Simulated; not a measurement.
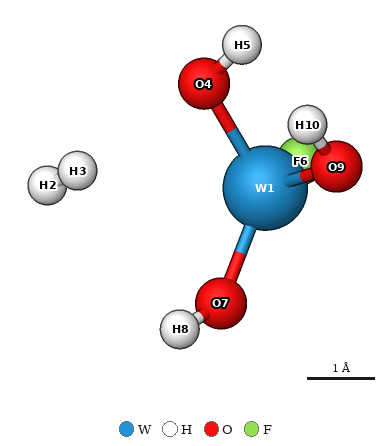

*The input geometry (ball-and-stick view, seen at a tilt; atoms are numbered from 1 in the order of the input). Sticks mark near contacts.*

## Molecular dynamics, with input and output: WH$_{5}$O$_{3}$F (part 1 of 3)

System: WH$_{5}$O$_{3}$F.
Method: RKS revPBE-D4/def2-SVP.

It belongs to a series of runs on one base structure; here: dynamics from the highest image of the converged band. Figures and captions count atoms from 1; the log counts them from 0 in places.

## Input file
```yaml
crystal:
  periodic: [false, false, false]
  atoms:
    - { symbol: W, position_ang: [-0.54367, -0.209352, -0.3515] }
    - { symbol: H, position_ang: [1.337448, 0.259796, 3.061965] }
    - { symbol: H, position_ang: [1.172571, 0.425541, 2.33102] }
    - { symbol: O, position_ang: [0.316894, 1.485815, -0.545183] }
    - { symbol: H, position_ang: [0.007337, 1.99145, -1.359312] }
    - { symbol: F, position_ang: [-1.86035, 0.083621, 0.941134] }
    - { symbol: O, position_ang: [0.387594, -1.818231, -0.177452] }
    - { symbol: H, position_ang: [1.279519, -2.097876, -0.452169] }
    - { symbol: O, position_ang: [-0.82237, -0.013325, -2.235285] }
    - { symbol: H, position_ang: [-0.230172, 0.68496, -2.648319] }
basis:
  gaussian: { orbitals: def2-SVP }
hamiltonian:
  xc: revpbe
  dispersion: d4
md:
  timestep: 0.5
  n_steps: 200
  ensemble: nve
  temperature: 100.0
  initial_velocities: maxwell_boltzmann
  seed: 8265
```

Hardware: 2 threads of AMD EPYC (Zen 3), 32 GiB of memory available, shared host.

Command:
```bash
dft run input.yaml --threads 2 --pin off --max-ram 3072MiB --backend cpu --events-out ev --progress --plain --runs-dir out
```

## Log
```
Engine: dft, x86_64-unknown-linux-gnu
Functional definition: revPBE
  parameter kappa = 1.245
  parameter beta = 0.06672455060314922
  exchange = pbe_x(kappa = kappa, mu = beta*pi^2/3)
  correlation = pbe_c(beta = beta)
1174 factors; their error is unknown
mean field evaluation 1: about -10744.1041 eV, gradient 9.4e1 eV
mean field evaluation 2: about -10557.8616 eV, gradient 3.0e2 eV
mean field evaluation 4: about -10757.5359 eV, gradient 3.1e1 eV
mean field evaluation 8: about -10759.6932 eV, gradient 1.7e0 eV
mean field evaluation 16: about -10759.6402 eV, gradient 1.2e-2 eV
mean field -10759.64019045 eV, -395.4094838528 hartree, gradient 3.4e-5 eV, S^2 0.000000; 0 other end points of the search recorded, 0 dependent functions left out
the calculation of the forces begins
reference -10759.64027246 eV, -395.4094868667 hartree; 26, 26 occupied and 87, 87 virtual orbitals, 1174 factors
md step     0: t =     0.00 fs  T =   100.0 K  F+E_penalty+E_count = -10760.11174379 eV  E_kin = 0.103408 eV  conserved = -10760.00833579 eV  (37 SCF iters)
these checks for a lower state are left out or cut short: starts, cluster_reference, orbital_swaps, neighbouring_geometries, increment
1174 factors; their error is unknown
mean field evaluation 32: about -10759.6363 eV, gradient 2.4e-5 eV
mean field -10759.63633267 eV, -395.4093420822 hartree, gradient 2.4e-5 eV, S^2 0.000000; 0 other end points of the search recorded, 0 dependent functions left out
the calculation of the forces begins
reference -10759.63641480 eV, -395.4093451003 hartree; 26, 26 occupied and 87, 87 virtual orbitals, 1174 factors
md step     1: t =     0.50 fs  T =    96.2 K  F+E_penalty+E_count = -10760.10767979 eV  E_kin = 0.099479 eV  conserved = -10760.00820070 eV  (36 SCF iters, 9 dispersion substeps)
[... from here on the SCF iterations and repeated set-up lines of each step are left out, up to the last step ...]
md step     2: t =     1.00 fs  T =    86.8 K  F+E_penalty+E_count = -10760.09761433 eV  E_kin = 0.089717 eV  conserved = -10760.00789757 eV  (36 SCF iters, 9 dispersion substeps)
md step     3: t =     1.50 fs  T =    76.0 K  F+E_penalty+E_count = -10760.08620661 eV  E_kin = 0.078631 eV  conserved = -10760.00757551 eV  (36 SCF iters, 9 dispersion substeps)
md step     4: t =     2.00 fs  T =    68.7 K  F+E_penalty+E_count = -10760.07839022 eV  E_kin = 0.071013 eV  conserved = -10760.00737721 eV  (36 SCF iters, 9 dispersion substeps)
md step     5: t =     2.50 fs  T =    67.5 K  F+E_penalty+E_count = -10760.07719554 eV  E_kin = 0.069807 eV  conserved = -10760.00738825 eV  (36 SCF iters, 9 dispersion substeps)
md step     6: t =     3.00 fs  T =    72.4 K  F+E_penalty+E_count = -10760.08247454 eV  E_kin = 0.074868 eV  conserved = -10760.00760645 eV  (35 SCF iters, 9 dispersion substeps)
md step     7: t =     3.50 fs  T =    80.2 K  F+E_penalty+E_count = -10760.09091826 eV  E_kin = 0.082984 eV  conserved = -10760.00793423 eV  (36 SCF iters, 9 dispersion substeps)
md step     8: t =     4.00 fs  T =    86.4 K  F+E_penalty+E_count = -10760.09752293 eV  E_kin = 0.089315 eV  conserved = -10760.00820831 eV  (36 SCF iters, 9 dispersion substeps)
md step     9: t =     4.50 fs  T =    86.9 K  F+E_penalty+E_count = -10760.09811169 eV  E_kin = 0.089838 eV  conserved = -10760.00827409 eV  (36 SCF iters, 9 dispersion substeps)
md step    10: t =     5.00 fs  T =    80.9 K  F+E_penalty+E_count = -10760.09171458 eV  E_kin = 0.083631 eV  conserved = -10760.00808355 eV  (35 SCF iters, 9 dispersion substeps)
md step    11: t =     5.50 fs  T =    71.1 K  F+E_penalty+E_count = -10760.08125301 eV  E_kin = 0.073497 eV  conserved = -10760.00775635 eV  (36 SCF iters, 9 dispersion substeps)
md step    12: t =     6.00 fs  T =    62.1 K  F+E_penalty+E_count = -10760.07169287 eV  E_kin = 0.064178 eV  conserved = -10760.00751456 eV  (35 SCF iters, 9 dispersion substeps)
md step    13: t =     6.50 fs  T =    57.3 K  F+E_penalty+E_count = -10760.06671105 eV  E_kin = 0.059204 eV  conserved = -10760.00750706 eV  (37 SCF iters, 9 dispersion substeps)
md step    14: t =     7.00 fs  T =    56.8 K  F+E_penalty+E_count = -10760.06647369 eV  E_kin = 0.058786 eV  conserved = -10760.00768769 eV  (37 SCF iters, 9 dispersion substeps)
md step    15: t =     7.50 fs  T =    58.4 K  F+E_penalty+E_count = -10760.06827094 eV  E_kin = 0.060385 eV  conserved = -10760.00788642 eV  (36 SCF iters, 9 dispersion substeps)
md step    16: t =     8.00 fs  T =    59.0 K  F+E_penalty+E_count = -10760.06902907 eV  E_kin = 0.061058 eV  conserved = -10760.00797105 eV  (38 SCF iters, 9 dispersion substeps)
md step    17: t =     8.50 fs  T =    57.5 K  F+E_penalty+E_count = -10760.06734880 eV  E_kin = 0.059423 eV  conserved = -10760.00792560 eV  (37 SCF iters, 9 dispersion substeps)
md step    18: t =     9.00 fs  T =    54.2 K  F+E_penalty+E_count = -10760.06383815 eV  E_kin = 0.056027 eV  conserved = -10760.00781159 eV  (38 SCF iters, 9 dispersion substeps)
md step    19: t =     9.50 fs  T =    50.8 K  F+E_penalty+E_count = -10760.06019571 eV  E_kin = 0.052492 eV  conserved = -10760.00770326 eV  (36 SCF iters, 9 dispersion substeps)
md step    20: t =    10.00 fs  T =    48.7 K  F+E_penalty+E_count = -10760.05805400 eV  E_kin = 0.050400 eV  conserved = -10760.00765409 eV  (37 SCF iters, 9 dispersion substeps)
md step    21: t =    10.50 fs  T =    48.8 K  F+E_penalty+E_count = -10760.05817132 eV  E_kin = 0.050479 eV  conserved = -10760.00769204 eV  (36 SCF iters, 9 dispersion substeps)
md step    22: t =    11.00 fs  T =    50.5 K  F+E_penalty+E_count = -10760.06002138 eV  E_kin = 0.052208 eV  conserved = -10760.00781336 eV  (35 SCF iters, 9 dispersion substeps)
md step    23: t =    11.50 fs  T =    52.1 K  F+E_penalty+E_count = -10760.06183154 eV  E_kin = 0.053866 eV  conserved = -10760.00796535 eV  (36 SCF iters, 9 dispersion substeps)
md step    24: t =    12.00 fs  T =    51.6 K  F+E_penalty+E_count = -10760.06137270 eV  E_kin = 0.053323 eV  conserved = -10760.00805017 eV  (36 SCF iters, 9 dispersion substeps)
md step    25: t =    12.50 fs  T =    47.9 K  F+E_penalty+E_count = -10760.05746870 eV  E_kin = 0.049491 eV  conserved = -10760.00797781 eV  (36 SCF iters, 9 dispersion substeps)
md step    26: t =    13.00 fs  T =    42.1 K  F+E_penalty+E_count = -10760.05133735 eV  E_kin = 0.043584 eV  conserved = -10760.00775380 eV  (37 SCF iters, 9 dispersion substeps)
md step    27: t =    13.50 fs  T =    37.6 K  F+E_penalty+E_count = -10760.04642887 eV  E_kin = 0.038908 eV  conserved = -10760.00752045 eV  (37 SCF iters, 9 dispersion substeps)
md step    28: t =    14.00 fs  T =    37.5 K  F+E_penalty+E_count = -10760.04625545 eV  E_kin = 0.038792 eV  conserved = -10760.00746364 eV  (36 SCF iters, 9 dispersion substeps)
md step    29: t =    14.50 fs  T =    42.5 K  F+E_penalty+E_count = -10760.05164091 eV  E_kin = 0.043999 eV  conserved = -10760.00764165 eV  (37 SCF iters, 9 dispersion substeps)
md step    30: t =    15.00 fs  T =    50.2 K  F+E_penalty+E_count = -10760.05987116 eV  E_kin = 0.051949 eV  conserved = -10760.00792238 eV  (36 SCF iters, 9 dispersion substeps)
md step    31: t =    15.50 fs  T =    56.6 K  F+E_penalty+E_count = -10760.06662815 eV  E_kin = 0.058517 eV  conserved = -10760.00811151 eV  (35 SCF iters, 9 dispersion substeps)
md step    32: t =    16.00 fs  T =    58.8 K  F+E_penalty+E_count = -10760.06890249 eV  E_kin = 0.060790 eV  conserved = -10760.00811241 eV  (36 SCF iters, 9 dispersion substeps)
md step    33: t =    16.50 fs  T =    56.6 K  F+E_penalty+E_count = -10760.06652758 eV  E_kin = 0.058564 eV  conserved = -10760.00796331 eV  (36 SCF iters, 9 dispersion substeps)
md step    34: t =    17.00 fs  T =    52.1 K  F+E_penalty+E_count = -10760.06168098 eV  E_kin = 0.053914 eV  conserved = -10760.00776712 eV  (36 SCF iters, 9 dispersion substeps)
md step    35: t =    17.50 fs  T =    48.1 K  F+E_penalty+E_count = -10760.05732159 eV  E_kin = 0.049707 eV  conserved = -10760.00761443 eV  (38 SCF iters, 9 dispersion substeps)
md step    36: t =    18.00 fs  T =    46.6 K  F+E_penalty+E_count = -10760.05577920 eV  E_kin = 0.048226 eV  conserved = -10760.00755362 eV  (38 SCF iters, 9 dispersion substeps)
md step    37: t =    18.50 fs  T =    48.8 K  F+E_penalty+E_count = -10760.05802141 eV  E_kin = 0.050426 eV  conserved = -10760.00759497 eV  (38 SCF iters, 9 dispersion substeps)
md step    38: t =    19.00 fs  T =    53.9 K  F+E_penalty+E_count = -10760.06347598 eV  E_kin = 0.055755 eV  conserved = -10760.00772061 eV  (38 SCF iters, 9 dispersion substeps)
md step    39: t =    19.50 fs  T =    60.3 K  F+E_penalty+E_count = -10760.07026848 eV  E_kin = 0.062389 eV  conserved = -10760.00787932 eV  (37 SCF iters, 9 dispersion substeps)
md step    40: t =    20.00 fs  T =    65.8 K  F+E_penalty+E_count = -10760.07601511 eV  E_kin = 0.068025 eV  conserved = -10760.00798964 eV  (37 SCF iters, 9 dispersion substeps)
md step    41: t =    20.50 fs  T =    68.8 K  F+E_penalty+E_count = -10760.07910655 eV  E_kin = 0.071128 eV  conserved = -10760.00797833 eV  (36 SCF iters, 9 dispersion substeps)
md step    42: t =    21.00 fs  T =    69.6 K  F+E_penalty+E_count = -10760.07978628 eV  E_kin = 0.071932 eV  conserved = -10760.00785388 eV  (36 SCF iters, 9 dispersion substeps)
md step    43: t =    21.50 fs  T =    69.8 K  F+E_penalty+E_count = -10760.07995944 eV  E_kin = 0.072230 eV  conserved = -10760.00772967 eV  (36 SCF iters, 9 dispersion substeps)
md step    44: t =    22.00 fs  T =    71.3 K  F+E_penalty+E_count = -10760.08147563 eV  E_kin = 0.073745 eV  conserved = -10760.00773111 eV  (37 SCF iters, 9 dispersion substeps)
md step    45: t =    22.50 fs  T =    73.9 K  F+E_penalty+E_count = -10760.08430611 eV  E_kin = 0.076448 eV  conserved = -10760.00785778 eV  (36 SCF iters, 9 dispersion substeps)
md step    46: t =    23.00 fs  T =    76.0 K  F+E_penalty+E_count = -10760.08655629 eV  E_kin = 0.078577 eV  conserved = -10760.00797963 eV  (35 SCF iters, 9 dispersion substeps)
md step    47: t =    23.50 fs  T =    75.8 K  F+E_penalty+E_count = -10760.08636345 eV  E_kin = 0.078387 eV  conserved = -10760.00797653 eV  (36 SCF iters, 9 dispersion substeps)
md step    48: t =    24.00 fs  T =    73.4 K  F+E_penalty+E_count = -10760.08370498 eV  E_kin = 0.075860 eV  conserved = -10760.00784453 eV  (36 SCF iters, 9 dispersion substeps)
md step    49: t =    24.50 fs  T =    70.4 K  F+E_penalty+E_count = -10760.08051258 eV  E_kin = 0.072836 eV  conserved = -10760.00767643 eV  (36 SCF iters, 9 dispersion substeps)
md step    50: t =    25.00 fs  T =    69.4 K  F+E_penalty+E_count = -10760.07929872 eV  E_kin = 0.071724 eV  conserved = -10760.00757464 eV  (35 SCF iters, 9 dispersion substeps)
md step    51: t =    25.50 fs  T =    71.5 K  F+E_penalty+E_count = -10760.08156573 eV  E_kin = 0.073974 eV  conserved = -10760.00759187 eV  (36 SCF iters, 9 dispersion substeps)
md step    52: t =    26.00 fs  T =    76.7 K  F+E_penalty+E_count = -10760.08698639 eV  E_kin = 0.079264 eV  conserved = -10760.00772217 eV  (34 SCF iters, 9 dispersion substeps)
md step    53: t =    26.50 fs  T =    82.8 K  F+E_penalty+E_count = -10760.09352475 eV  E_kin = 0.085607 eV  conserved = -10760.00791746 eV  (35 SCF iters, 9 dispersion substeps)
md step    54: t =    27.00 fs  T =    87.1 K  F+E_penalty+E_count = -10760.09818601 eV  E_kin = 0.090085 eV  conserved = -10760.00810106 eV  (36 SCF iters, 9 dispersion substeps)
md step    55: t =    27.50 fs  T =    87.0 K  F+E_penalty+E_count = -10760.09818860 eV  E_kin = 0.090008 eV  conserved = -10760.00818034 eV  (36 SCF iters, 9 dispersion substeps)
md step    56: t =    28.00 fs  T =    81.5 K  F+E_penalty+E_count = -10760.09240280 eV  E_kin = 0.084321 eV  conserved = -10760.00808133 eV  (37 SCF iters, 9 dispersion substeps)
md step    57: t =    28.50 fs  T =    72.2 K  F+E_penalty+E_count = -10760.08247596 eV  E_kin = 0.074665 eV  conserved = -10760.00781060 eV  (37 SCF iters, 9 dispersion substeps)
md step    58: t =    29.00 fs  T =    63.0 K  F+E_penalty+E_count = -10760.07264942 eV  E_kin = 0.065148 eV  conserved = -10760.00750180 eV  (37 SCF iters, 9 dispersion substeps)
md step    59: t =    29.50 fs  T =    58.3 K  F+E_penalty+E_count = -10760.06765986 eV  E_kin = 0.060301 eV  conserved = -10760.00735896 eV  (37 SCF iters, 9 dispersion substeps)
md step    60: t =    30.00 fs  T =    60.1 K  F+E_penalty+E_count = -10760.06966576 eV  E_kin = 0.062171 eV  conserved = -10760.00749454 eV  (37 SCF iters, 9 dispersion substeps)
md step    61: t =    30.50 fs  T =    66.5 K  F+E_penalty+E_count = -10760.07660368 eV  E_kin = 0.068791 eV  conserved = -10760.00781277 eV  (37 SCF iters, 9 dispersion substeps)
md step    62: t =    31.00 fs  T =    73.0 K  F+E_penalty+E_count = -10760.08360712 eV  E_kin = 0.075515 eV  conserved = -10760.00809247 eV  (36 SCF iters, 9 dispersion substeps)
md step    63: t =    31.50 fs  T =    75.6 K  F+E_penalty+E_count = -10760.08631322 eV  E_kin = 0.078140 eV  conserved = -10760.00817280 eV  (36 SCF iters, 9 dispersion substeps)
md step    64: t =    32.00 fs  T =    72.8 K  F+E_penalty+E_count = -10760.08334453 eV  E_kin = 0.075296 eV  conserved = -10760.00804902 eV  (37 SCF iters, 9 dispersion substeps)
md step    65: t =    32.50 fs  T =    66.4 K  F+E_penalty+E_count = -10760.07648355 eV  E_kin = 0.068658 eV  conserved = -10760.00782545 eV  (37 SCF iters, 9 dispersion substeps)
md step    66: t =    33.00 fs  T =    59.5 K  F+E_penalty+E_count = -10760.06911066 eV  E_kin = 0.061486 eV  conserved = -10760.00762499 eV  (35 SCF iters, 9 dispersion substeps)
md step    67: t =    33.50 fs  T =    54.9 K  F+E_penalty+E_count = -10760.06428791 eV  E_kin = 0.056756 eV  conserved = -10760.00753148 eV  (36 SCF iters, 9 dispersion substeps)
md step    68: t =    34.00 fs  T =    54.0 K  F+E_penalty+E_count = -10760.06345410 eV  E_kin = 0.055878 eV  conserved = -10760.00757573 eV  (36 SCF iters, 9 dispersion substeps)
md step    69: t =    34.50 fs  T =    56.3 K  F+E_penalty+E_count = -10760.06595726 eV  E_kin = 0.058221 eV  conserved = -10760.00773630 eV  (37 SCF iters, 9 dispersion substeps)
md step    70: t =    35.00 fs  T =    59.4 K  F+E_penalty+E_count = -10760.06937322 eV  E_kin = 0.061434 eV  conserved = -10760.00793879 eV  (37 SCF iters, 9 dispersion substeps)
md step    71: t =    35.50 fs  T =    60.5 K  F+E_penalty+E_count = -10760.07065925 eV  E_kin = 0.062592 eV  conserved = -10760.00806720 eV  (37 SCF iters, 9 dispersion substeps)
md step    72: t =    36.00 fs  T =    58.0 K  F+E_penalty+E_count = -10760.06796233 eV  E_kin = 0.059945 eV  conserved = -10760.00801733 eV  (37 SCF iters, 9 dispersion substeps)
md step    73: t =    36.50 fs  T =    52.6 K  F+E_penalty+E_count = -10760.06218496 eV  E_kin = 0.054400 eV  conserved = -10760.00778473 eV  (37 SCF iters, 9 dispersion substeps)
md step    74: t =    37.00 fs  T =    47.8 K  F+E_penalty+E_count = -10760.05695244 eV  E_kin = 0.049436 eV  conserved = -10760.00751630 eV  (36 SCF iters, 9 dispersion substeps)
md step    75: t =    37.50 fs  T =    47.3 K  F+E_penalty+E_count = -10760.05633966 eV  E_kin = 0.048917 eV  conserved = -10760.00742303 eV  (36 SCF iters, 9 dispersion substeps)
md step    76: t =    38.00 fs  T =    52.3 K  F+E_penalty+E_count = -10760.06172689 eV  E_kin = 0.054133 eV  conserved = -10760.00759384 eV  (36 SCF iters, 9 dispersion substeps)
md step    77: t =    38.50 fs  T =    60.5 K  F+E_penalty+E_count = -10760.07049808 eV  E_kin = 0.062592 eV  conserved = -10760.00790589 eV  (36 SCF iters, 9 dispersion substeps)
md step    78: t =    39.00 fs  T =    67.4 K  F+E_penalty+E_count = -10760.07784937 eV  E_kin = 0.069707 eV  conserved = -10760.00814261 eV  (36 SCF iters, 9 dispersion substeps)
md step    79: t =    39.50 fs  T =    69.5 K  F+E_penalty+E_count = -10760.08004202 eV  E_kin = 0.071871 eV  conserved = -10760.00817053 eV  (36 SCF iters, 9 dispersion substeps)
md step    80: t =    40.00 fs  T =    66.2 K  F+E_penalty+E_count = -10760.07649035 eV  E_kin = 0.068486 eV  conserved = -10760.00800444 eV  (37 SCF iters, 9 dispersion substeps)
md step    81: t =    40.50 fs  T =    59.8 K  F+E_penalty+E_count = -10760.06962599 eV  E_kin = 0.061874 eV  conserved = -10760.00775172 eV  (37 SCF iters, 9 dispersion substeps)
md step    82: t =    41.00 fs  T =    53.9 K  F+E_penalty+E_count = -10760.06326884 eV  E_kin = 0.055736 eV  conserved = -10760.00753323 eV  (37 SCF iters, 9 dispersion substeps)
md step    83: t =    41.50 fs  T =    51.6 K  F+E_penalty+E_count = -10760.06075174 eV  E_kin = 0.053317 eV  conserved = -10760.00743467 eV  (37 SCF iters, 9 dispersion substeps)
md step    84: t =    42.00 fs  T =    54.3 K  F+E_penalty+E_count = -10760.06359819 eV  E_kin = 0.056107 eV  conserved = -10760.00749070 eV  (37 SCF iters, 9 dispersion substeps)
md step    85: t =    42.50 fs  T =    61.2 K  F+E_penalty+E_count = -10760.07098124 eV  E_kin = 0.063304 eV  conserved = -10760.00767717 eV  (37 SCF iters, 9 dispersion substeps)
md step    86: t =    43.00 fs  T =    69.8 K  F+E_penalty+E_count = -10760.08007152 eV  E_kin = 0.072163 eV  conserved = -10760.00790830 eV  (36 SCF iters, 9 dispersion substeps)
```

Timing: the revPBE-D4/def2-SVP dynamics run behind this (10 atoms in its input) took 5.6 min on 2 threads of AMD EPYC 7R43 (Zen 3). The machine was shared, so the time is rough. The program was a development build.
